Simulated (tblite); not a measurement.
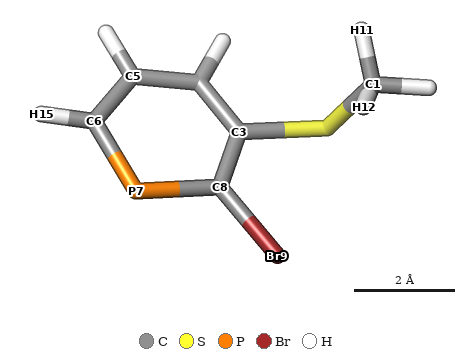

*The starting structure (stick view, seen at a tilt; atoms are numbered from 1 in the order of the input).*

Bond lengths as drawn: Br–C 1.88 Å, C–C 1.34 to 1.38 Å, C–H 1.08 to 1.13 Å, C–P 1.74 to 1.75 Å and C–S 1.81 to 1.82 Å.

Geometry relaxation, with input and output: C6H6BrPS (part 1 of 2)

System: C6H6BrPS.
Method: GFN2-xTB geometry optimisation, gas phase (tblite 0.8.0).

It belongs to a series of runs on one base structure; here: H replaced by Br.

## The input
```
{"job": {"kind": "relax", "xc": "GFN2-xTB", "basis": "xTB"}, "charge": 0, "multiplicity": 1}
C     -2.828000    -0.350700     0.361000
S     -1.721800    -0.231500    -1.070700
C     -0.024600     0.138000    -0.524700
C      0.802900    -0.884600    -0.253700
C      2.093400    -0.809000     0.174000
C      2.794400     0.349500     0.372500
P      1.916800     1.838100     0.067100
C      0.294900     1.480400    -0.440100
Br    -0.884800     2.888500    -0.840900
H     -3.915600    -0.416800     0.064000
H     -2.631800    -1.260400     0.985800
H     -2.754800     0.563900     0.985500
H      0.383200    -1.904800    -0.353100
H      2.649100    -1.742300     0.353600
H      3.822400     0.349700     0.705500
```

The first line tells a small driver script what to run in tblite; the rest is the geometry in Å.

Launch command:
```bash
OMP_NUM_THREADS=1 python <driver script> task.json out
```

## What the program printed
```
step      E/eV     max force
  0    -698.90999    2.813
  1    -699.20981    1.459
  2    -699.33488    0.751
  3    -699.40433    0.582
  4    -699.43700    0.467
  5    -699.46446    0.471
  6    -699.48470    0.502
  7    -699.49924    0.314
  8    -699.50579    0.232
  9    -699.50977    0.200
 10    -699.51372    0.246
 11    -699.51845    0.253
 12    -699.52232    0.159
 13    -699.52513    0.155
 14    -699.52800    0.137
 15    -699.53167    0.206
 16    -699.53588    0.209
 17    -699.54021    0.159
 18    -699.54410    0.137
 19    -699.54731    0.130
 20    -699.54999    0.143
 21    -699.55168    0.101
 22    -699.55245    0.051
 23    -699.55291    0.064
 24    -699.55340    0.067
 25    -699.55405    0.070
 26    -699.55480    0.075
 27    -699.55555    0.062
 28    -699.55630    0.065
 29    -699.55714    0.088
 30    -699.55811    0.096
 31    -699.55910    0.075
 32    -699.55993    0.063
 33    -699.56058    0.061
 34    -699.56123    0.084
 35    -699.56201    0.088
 36    -699.56293    0.106
 37    -699.56384    0.095
 38    -699.56460    0.066
 39    -699.56520    0.060
 40    -699.56570    0.060
 41    -699.56613    0.055
 42    -699.56649    0.062
 43    -699.56683    0.053
 44    -699.56718    0.047
 45    -699.56756    0.055
 46    -699.56794    0.056
 47    -699.56832    0.053
 48    -699.56876    0.058
 49    -699.56930    0.069
 50    -699.56985    0.061
 51    -699.57021    0.039
 52    -699.57043    0.030
 53    -699.57061    0.031
 54    -699.57079    0.037
 55    -699.57096    0.032
 56    -699.57107    0.029
 57    -699.57115    0.023
 58    -699.57121    0.019
 59    -699.57126    0.016
 60    -699.57129    0.017
 61    -699.57132    0.016
 62    -699.57135    0.016
 63    -699.57139    0.016
 64    -699.57145    0.019
 65    -699.57150    0.023
 66    -699.57156    0.031
 67    -699.57166    0.036
 68    -699.57182    0.038
 69    -699.57207    0.037
 70    -699.57237    0.038
 71    -699.57267    0.045
 72    -699.57294    0.049
 73    -699.57325    0.040
 74    -699.57349    0.034
 75    -699.57370    0.036
 76    -699.57385    0.036
 77    -699.57400    0.025
 78    -699.57410    0.021
 79    -699.57416    0.016
 80    -699.57419    0.016
 81    -699.57422    0.018
 82    -699.57427    0.015
 83    -699.57430    0.011
 84    -699.57431    0.009
```

## Trajectory as extended XYZ (Å, eV, eV/Å), 32 of the 85 frames kept, from step=0 to step=84
```
15
Properties=species:S:1:pos:R:3:forces:R:3 step=0 energy=-698.90999
C    -2.8280   -0.3507    0.3610   -0.8600  -0.0930   1.3710
S    -1.7218   -0.2315   -1.0707   -0.4020  -0.4010  -0.6620
C    -0.0246    0.1380   -0.5247   -2.5330   1.2130  -0.1530
C     0.8029   -0.8846   -0.2537   -0.4780  -2.5680   0.0520
C     2.0934   -0.8090    0.1740    1.9580  -1.0900   0.4570
C     2.7944    0.3495    0.3725   -1.3980   0.5500  -0.4110
P     1.9168    1.8381    0.0671    1.5040   1.9360   0.4200
C     0.2949    1.4804   -0.4401    0.9830  -1.0320   0.2680
Br   -0.8848    2.8885   -0.8409    0.0120   0.0410   0.0410
H    -3.9156   -0.4168    0.0640    1.3770   0.0730  -0.3000
H    -2.6318   -1.2604    0.9858    0.1210   0.7930  -0.5770
H    -2.7548    0.5639    0.9855    0.1760  -0.5550  -0.3320
H     0.3832   -1.9048   -0.3531    0.1800   0.6830  -0.0150
H     2.6491   -1.7423    0.3536   -0.4300   0.2290  -0.0920
H     3.8224    0.3497    0.7055   -0.2090   0.2210  -0.0660
15
Properties=species:S:1:pos:R:3:forces:R:3 step=3 energy=-699.40433
C    -2.8460   -0.3496    0.3996    0.4370   0.1010  -0.3710
S    -1.7575   -0.2537   -1.0956   -0.1320  -0.0810   0.1280
C    -0.0882    0.1330   -0.5097    0.2690   0.0260   0.2520
C     0.7883   -0.9218   -0.2461   -0.3370  -0.1660   0.0490
C     2.1099   -0.8295    0.1706   -0.2120   0.0410  -0.0720
C     2.7472    0.3775    0.3592   -0.1060   0.1930  -0.0330
P     1.9778    1.9220    0.0833   -0.1510  -0.0370  -0.0700
C     0.3493    1.4453   -0.4232    0.2310  -0.0660   0.1680
Br   -0.8751    2.8845   -0.8354    0.3640  -0.2770   0.1460
H    -3.8622   -0.4143    0.0416   -0.0860  -0.0050  -0.3140
H    -2.6201   -1.2352    0.9691    0.2250  -0.1720   0.1730
H    -2.7428    0.5498    0.9804    0.1670   0.2360   0.2070
H     0.3763   -1.9095   -0.3582   -0.1000  -0.1910  -0.0490
H     2.6484   -1.7572    0.3552   -0.1070   0.2060  -0.0580
H     3.7903    0.3666    0.6951   -0.4630   0.1940  -0.1550
15
Properties=species:S:1:pos:R:3:forces:R:3 step=5 energy=-699.46446
C    -2.8279   -0.3439    0.3917    0.0390   0.0050   0.0500
S    -1.7724   -0.2636   -1.0958    0.4430   0.1420   0.0750
C    -0.0890    0.1274   -0.4900    0.0420   0.0810  -0.0030
C     0.7700   -0.9351   -0.2390   -0.1160  -0.2530   0.0480
C     2.0944   -0.8245    0.1634   -0.0420  -0.0260   0.0720
C     2.7232    0.3911    0.3521   -0.1800  -0.0630  -0.0630
P     1.9864    1.9444    0.0837   -0.2400  -0.2200  -0.0800
C     0.3763    1.4323   -0.4084   -0.2490   0.0170   0.0530
Br   -0.8498    2.8666   -0.8247    0.2570  -0.1680   0.1080
H    -3.8484   -0.4135    0.0172    0.1420   0.0260  -0.0630
H    -2.6033   -1.2355    0.9731    0.1140   0.0830  -0.0090
H    -2.7292    0.5577    0.9896    0.1030  -0.0210  -0.0410
H     0.3659   -1.9267   -0.3632   -0.0810  -0.0960  -0.0090
H     2.6441   -1.7522    0.3527   -0.1670   0.3900  -0.1000
H     3.7553    0.3837    0.6833   -0.0650   0.1030  -0.0380
15
Properties=species:S:1:pos:R:3:forces:R:3 step=8 energy=-699.50579
C    -2.8099   -0.3390    0.3904    0.0690   0.0110   0.0180
S    -1.7444   -0.2563   -1.0909    0.0360   0.0840  -0.0680
C    -0.0865    0.1203   -0.4761   -0.0970  -0.1320  -0.0170
C     0.7500   -0.9583   -0.2293    0.0130  -0.0030   0.0150
C     2.0707   -0.8201    0.1632   -0.0530  -0.0320   0.0530
C     2.6942    0.3948    0.3433    0.0100   0.0110   0.0230
P     1.9717    1.9436    0.0775   -0.0590   0.0250   0.0020
C     0.3718    1.4226   -0.3927   -0.1030  -0.0760   0.0440
Br   -0.8149    2.8455   -0.8089   -0.1520   0.1740  -0.0170
H    -3.8234   -0.4102   -0.0040    0.1520   0.0260   0.0350
H    -2.5806   -1.2276    0.9747    0.0670   0.0630  -0.0320
H    -2.7099    0.5611    0.9910    0.0520  -0.0160  -0.0690
H     0.3491   -1.9498   -0.3670   -0.0620  -0.0300   0.0270
H     2.6326   -1.7227    0.3438    0.0950  -0.0890   0.0110
H     3.7251    0.4042    0.6710    0.0320  -0.0160  -0.0230
15
Properties=species:S:1:pos:R:3:forces:R:3 step=11 energy=-699.51845
C    -2.7911   -0.3354    0.3885    0.1250   0.0340  -0.1140
S    -1.7347   -0.2431   -1.1005   -0.2240  -0.0610  -0.1010
C    -0.0953    0.1067   -0.4740    0.0640   0.1070   0.0240
C     0.7440   -0.9695   -0.2240   -0.0180  -0.0150   0.0340
C     2.0624   -0.8244    0.1726    0.0790  -0.0260   0.0130
C     2.6854    0.3952    0.3438   -0.0310  -0.0300   0.0170
P     1.9547    1.9418    0.0756   -0.0570  -0.0470   0.0340
C     0.3530    1.4127   -0.3823   -0.0050   0.0810   0.0110
Br   -0.8250    2.8603   -0.8055   -0.0560  -0.0560   0.0290
H    -3.7980   -0.4058   -0.0060   -0.0570  -0.0070  -0.0140
H    -2.5619   -1.2189    0.9721    0.1190  -0.0550   0.0200
H    -2.6951    0.5634    0.9830    0.0870   0.1120   0.0270
H     0.3362   -1.9600   -0.3636    0.0110   0.0070   0.0350
H     2.6401   -1.7225    0.3423    0.0040  -0.0310   0.0250
H     3.7209    0.4075    0.6636   -0.0410  -0.0150  -0.0420
15
Properties=species:S:1:pos:R:3:forces:R:3 step=14 energy=-699.52800
C    -2.7650   -0.3283    0.3793   -0.0880   0.0070   0.0570
S    -1.7450   -0.2384   -1.1217    0.1280  -0.0410  -0.0110
C    -0.1004    0.1026   -0.4717   -0.0390   0.0120  -0.0860
C     0.7365   -0.9776   -0.2144   -0.0250   0.0740   0.0030
C     2.0587   -0.8324    0.1808   -0.0640  -0.0110  -0.0350
C     2.6723    0.3923    0.3458   -0.0190  -0.0310  -0.0080
P     1.9362    1.9377    0.0806    0.0350  -0.0090   0.0870
C     0.3353    1.4121   -0.3717   -0.0070   0.0140  -0.0270
Br   -0.8409    2.8649   -0.7978   -0.0300  -0.1220   0.0400
H    -3.7777   -0.4026   -0.0073   -0.0220  -0.0110   0.0840
H    -2.5290   -1.2127    0.9685    0.0870   0.0730  -0.0760
H    -2.6692    0.5757    0.9756    0.0830  -0.0170  -0.0710
H     0.3258   -1.9682   -0.3558    0.0350   0.0560   0.0350
H     2.6469   -1.7267    0.3445   -0.0630   0.0070   0.0250
H     3.7111    0.4096    0.6512   -0.0100  -0.0020  -0.0180
15
Properties=species:S:1:pos:R:3:forces:R:3 step=16 energy=-699.53588
C    -2.7499   -0.3209    0.3735   -0.0420  -0.0070   0.0220
S    -1.7474   -0.2417   -1.1419    0.1960  -0.0080   0.0720
C    -0.1054    0.1052   -0.4786   -0.0520  -0.1120  -0.0720
C     0.7275   -0.9760   -0.2061   -0.0130   0.0480  -0.0670
C     2.0521   -0.8399    0.1836   -0.1090   0.0500  -0.0060
C     2.6603    0.3856    0.3473    0.0380   0.0410  -0.0230
P     1.9235    1.9313    0.0950    0.0270   0.0710   0.0810
C     0.3215    1.4161   -0.3665    0.0710  -0.1200  -0.0130
Br   -0.8586    2.8534   -0.7870   -0.0870   0.0040   0.0080
H    -3.7683   -0.4017    0.0008    0.0130   0.0000   0.1350
H    -2.4909   -1.2027    0.9585    0.0240   0.1010  -0.0700
H    -2.6380    0.5874    0.9634    0.0330  -0.0680  -0.1060
H     0.3223   -1.9677   -0.3448   -0.0340   0.0260   0.0110
H     2.6450   -1.7304    0.3498   -0.1030  -0.0120   0.0090
H     3.7016    0.4101    0.6387    0.0380  -0.0160   0.0180
15
Properties=species:S:1:pos:R:3:forces:R:3 step=19 energy=-699.54731
C    -2.7259   -0.3102    0.3617    0.1010  -0.0060  -0.0810
S    -1.7358   -0.2491   -1.1663   -0.0960  -0.0340  -0.0450
C    -0.1139    0.1009   -0.4946    0.0830   0.0000   0.0420
C     0.7137   -0.9744   -0.2025    0.0420  -0.0970  -0.0620
C     2.0352   -0.8433    0.1891    0.0470   0.0790   0.0150
C     2.6473    0.3812    0.3468    0.0440   0.0710  -0.0070
P     1.9041    1.9290    0.1257   -0.0350   0.0490   0.0110
C     0.3091    1.4103   -0.3605    0.0340   0.0000  -0.0110
Br   -0.8955    2.8362   -0.7690   -0.0110   0.0120   0.0170
H    -3.7546   -0.4004    0.0290   -0.0020   0.0040   0.0630
H    -2.4305   -1.1795    0.9387   -0.0190  -0.0400   0.0650
H    -2.5873    0.6008    0.9338   -0.0140   0.0470  -0.0230
H     0.3108   -1.9657   -0.3276   -0.0910  -0.0680  -0.0330
H     2.6262   -1.7357    0.3584   -0.1190   0.0150   0.0010
H     3.6926    0.4078    0.6229    0.0370  -0.0320   0.0480
15
Properties=species:S:1:pos:R:3:forces:R:3 step=22 energy=-699.55245
C    -2.7085   -0.3068    0.3527    0.0060  -0.0100   0.0430
S    -1.7352   -0.2553   -1.1809   -0.0140  -0.0120  -0.0360
C    -0.1124    0.0964   -0.4998   -0.0150   0.0150  -0.0450
C     0.7112   -0.9812   -0.2077   -0.0090   0.0120  -0.0140
C     2.0296   -0.8373    0.1914    0.0010  -0.0090  -0.0310
C     2.6456    0.3867    0.3459   -0.0080  -0.0070   0.0150
P     1.8941    1.9343    0.1405    0.0000  -0.0100  -0.0160
C     0.3068    1.4064   -0.3589   -0.0340   0.0220  -0.0070
Br   -0.9115    2.8294   -0.7590    0.0360  -0.0220   0.0240
H    -3.7463   -0.3994    0.0486    0.0280  -0.0040   0.0030
H    -2.4067   -1.1713    0.9360   -0.0100  -0.0120   0.0490
H    -2.5665    0.6097    0.9167    0.0070   0.0300  -0.0220
H     0.2970   -1.9715   -0.3241    0.0120  -0.0020  -0.0320
H     2.6064   -1.7364    0.3628    0.0080   0.0090   0.0270
H     3.6922    0.4042    0.6217   -0.0080   0.0020   0.0420
15
Properties=species:S:1:pos:R:3:forces:R:3 step=24 energy=-699.55340
C    -2.7051   -0.3072    0.3540   -0.0030  -0.0020   0.0240
S    -1.7374   -0.2574   -1.1854    0.0220  -0.0040   0.0400
C    -0.1124    0.0969   -0.5035   -0.0330  -0.0240  -0.0530
C     0.7106   -0.9816   -0.2101   -0.0130   0.0350  -0.0280
C     2.0293   -0.8365    0.1894   -0.0320  -0.0120  -0.0110
C     2.6453    0.3874    0.3469   -0.0130  -0.0170   0.0060
P     1.8927    1.9345    0.1410    0.0040  -0.0140  -0.0110
C     0.3046    1.4075   -0.3594    0.0130  -0.0420  -0.0030
Br   -0.9108    2.8271   -0.7559   -0.0090   0.0280   0.0080
H    -3.7435   -0.3996    0.0516    0.0220  -0.0080   0.0040
H    -2.4051   -1.1717    0.9401   -0.0010   0.0290   0.0230
H    -2.5638    0.6135    0.9130    0.0150  -0.0070  -0.0250
H     0.2957   -1.9727   -0.3266    0.0290   0.0310  -0.0290
H     2.6038   -1.7357    0.3654    0.0230   0.0000   0.0200
H     3.6917    0.4036    0.6253   -0.0250   0.0070   0.0350
15
Properties=species:S:1:pos:R:3:forces:R:3 step=27 energy=-699.55555
C    -2.6941   -0.3072    0.3580   -0.0030   0.0200  -0.0320
S    -1.7408   -0.2647   -1.1924   -0.0190  -0.0230   0.0480
C    -0.1164    0.0953   -0.5213    0.0310  -0.0080   0.0300
C     0.7077   -0.9797   -0.2216    0.0350  -0.0260  -0.0370
C     2.0243   -0.8363    0.1848    0.0050  -0.0060   0.0490
C     2.6415    0.3861    0.3502   -0.0200  -0.0060  -0.0040
P     1.8872    1.9319    0.1431   -0.0090  -0.0110  -0.0070
C     0.3001    1.4038   -0.3618    0.0250  -0.0100  -0.0350
Br   -0.9146    2.8256   -0.7454   -0.0330   0.0490  -0.0060
H    -3.7331   -0.4018    0.0629   -0.0300  -0.0140  -0.0060
H    -2.3950   -1.1658    0.9534    0.0350   0.0510   0.0040
H    -2.5499    0.6235    0.8978    0.0190  -0.0140   0.0280
H     0.2955   -1.9711   -0.3370    0.0140  -0.0010  -0.0430
H     2.5976   -1.7339    0.3756   -0.0050  -0.0030  -0.0110
H     3.6856    0.4025    0.6394   -0.0460   0.0010   0.0210
15
Properties=species:S:1:pos:R:3:forces:R:3 step=30 energy=-699.55811
C    -2.6833   -0.3040    0.3604   -0.0270   0.0190   0.0290
S    -1.7454   -0.2769   -1.1939    0.0290  -0.0170  -0.0580
C    -0.1172    0.0913   -0.5374    0.0210   0.0230   0.0350
C     0.7095   -0.9815   -0.2408    0.0100  -0.0320   0.0140
C     2.0184   -0.8381    0.1866    0.0250  -0.0160  -0.0030
C     2.6329    0.3840    0.3543   -0.0130   0.0180   0.0320
P     1.8797    1.9283    0.1433   -0.0100   0.0320  -0.0180
C     0.2973    1.3990   -0.3709   -0.0500   0.0730  -0.0380
Br   -0.9230    2.8313   -0.7339    0.0140  -0.0440  -0.0060
H    -3.7244   -0.4065    0.0747   -0.0230   0.0030   0.0150
H    -2.3774   -1.1497    0.9700    0.0380   0.0140  -0.0090
H    -2.5311    0.6330    0.8852   -0.0220   0.0240   0.0470
H     0.2980   -1.9711   -0.3581    0.0000  -0.0610  -0.0560
H     2.5909   -1.7332    0.3858    0.0010  -0.0370  -0.0090
H     3.6706    0.4019    0.6605    0.0060  -0.0010   0.0260
15
Properties=species:S:1:pos:R:3:forces:R:3 step=33 energy=-699.56058
C    -2.6783   -0.2985    0.3660    0.0220   0.0150   0.0060
S    -1.7464   -0.2904   -1.1965    0.0230   0.0270   0.0140
C    -0.1148    0.0897   -0.5477   -0.0210  -0.0210  -0.0170
C     0.7134   -0.9862   -0.2583   -0.0240   0.0150   0.0270
C     2.0163   -0.8415    0.1875   -0.0050  -0.0010  -0.0360
C     2.6234    0.3838    0.3629   -0.0030  -0.0050   0.0370
P     1.8733    1.9285    0.1383    0.0050   0.0000  -0.0110
C     0.2924    1.4011   -0.3849    0.0120  -0.0410   0.0320
Br   -0.9279    2.8336   -0.7264   -0.0260  -0.0400  -0.0380
H    -3.7211   -0.4109    0.0861    0.0250   0.0200   0.0430
H    -2.3599   -1.1327    0.9856    0.0120  -0.0030  -0.0300
H    -2.5210    0.6435    0.8823   -0.0570   0.0190   0.0000
H     0.3034   -1.9770   -0.3888    0.0240   0.0120  -0.0350
H     2.5868   -1.7370    0.3934    0.0070  -0.0100  -0.0120
H     3.6560    0.4021    0.6862    0.0070   0.0140   0.0200
15
Properties=species:S:1:pos:R:3:forces:R:3 step=35 energy=-699.56201
C    -2.6737   -0.2938    0.3693    0.0380   0.0120  -0.0270
S    -1.7445   -0.2948   -1.1986   -0.0620   0.0370   0.0510
C    -0.1148    0.0879   -0.5534    0.0030  -0.0240   0.0060
C     0.7132   -0.9882   -0.2638    0.0170   0.0010  -0.0170
C     2.0157   -0.8435    0.1849   -0.0040   0.0140   0.0200
C     2.6184    0.3836    0.3711    0.0040  -0.0210  -0.0010
P     1.8700    1.9290    0.1353    0.0110  -0.0460   0.0120
C     0.2896    1.4003   -0.3893    0.0400  -0.0640   0.0430
Br   -0.9334    2.8291   -0.7263   -0.0390  -0.0210  -0.0480
H    -3.7176   -0.4110    0.0968    0.0220   0.0090   0.0210
H    -2.3483   -1.1245    0.9896    0.0090   0.0010  -0.0170
H    -2.5212    0.6514    0.8813   -0.0310   0.0130  -0.0140
H     0.3079   -1.9800   -0.4074    0.0250   0.0420  -0.0110
H     2.5846   -1.7405    0.3957   -0.0080   0.0350  -0.0300
H     3.6499    0.4032    0.7007   -0.0260   0.0120   0.0110
15
Properties=species:S:1:pos:R:3:forces:R:3 step=38 energy=-699.56460
C    -2.6567   -0.2815    0.3742   -0.0270   0.0010   0.0250
S    -1.7492   -0.3004   -1.2016   -0.0470   0.0380  -0.0110
C    -0.1161    0.0799   -0.5674    0.0000   0.0060   0.0240
C     0.7149   -0.9929   -0.2810    0.0320  -0.0120  -0.0560
C     2.0109   -0.8469    0.1841   -0.0040   0.0050   0.0410
C     2.6059    0.3803    0.3874    0.0150   0.0040  -0.0290
P     1.8610    1.9239    0.1341   -0.0100  -0.0050   0.0430
C     0.2845    1.3913   -0.3934   -0.0240   0.0210   0.0060
Br   -0.9521    2.8155   -0.7288    0.0240  -0.0470  -0.0350
H    -3.7038   -0.4111    0.1241   -0.0120  -0.0210  -0.0230
H    -2.3149   -1.1028    0.9975    0.0110   0.0130   0.0210
H    -2.5165    0.6726    0.8727    0.0270   0.0120  -0.0050
H     0.3185   -1.9829   -0.4481    0.0030  -0.0210   0.0120
H     2.5778   -1.7435    0.3986    0.0120   0.0170  -0.0260
H     3.6313    0.4065    0.7335   -0.0020  -0.0120   0.0140
15
Properties=species:S:1:pos:R:3:forces:R:3 step=41 energy=-699.56613
C    -2.6506   -0.2740    0.3803   -0.0170   0.0020   0.0090
S    -1.7571   -0.2985   -1.2026    0.0370   0.0160  -0.0080
C    -0.1172    0.0752   -0.5735   -0.0140  -0.0070  -0.0230
C     0.7192   -0.9965   -0.2982   -0.0270   0.0020   0.0120
C     2.0076   -0.8483    0.1871    0.0050  -0.0020  -0.0540
C     2.6003    0.3788    0.3942   -0.0060   0.0130   0.0160
P     1.8547    1.9207    0.1384   -0.0270   0.0310   0.0360
C     0.2801    1.3869   -0.3949   -0.0020  -0.0060   0.0030
Br   -0.9596    2.8027   -0.7362    0.0110   0.0070  -0.0290
H    -3.6979   -0.4142    0.1367   -0.0160  -0.0180  -0.0010
H    -2.2952   -1.0881    1.0058   -0.0030   0.0200   0.0240
H    -2.5118    0.6861    0.8679    0.0100  -0.0010   0.0050
H     0.3266   -1.9867   -0.4718    0.0050  -0.0250   0.0060
H     2.5766   -1.7433    0.3969    0.0240  -0.0140  -0.0030
H     3.6197    0.4071    0.7558    0.0180  -0.0170   0.0050
```

Run time: the GFN2-xTB geometry optimisation behind this (15 atoms in its input) took 0.79 s (wall time) on one thread of Arm Neoverse V1, with a peak memory of 0.18 GiB. The host was shared with other jobs, which can slow a run.
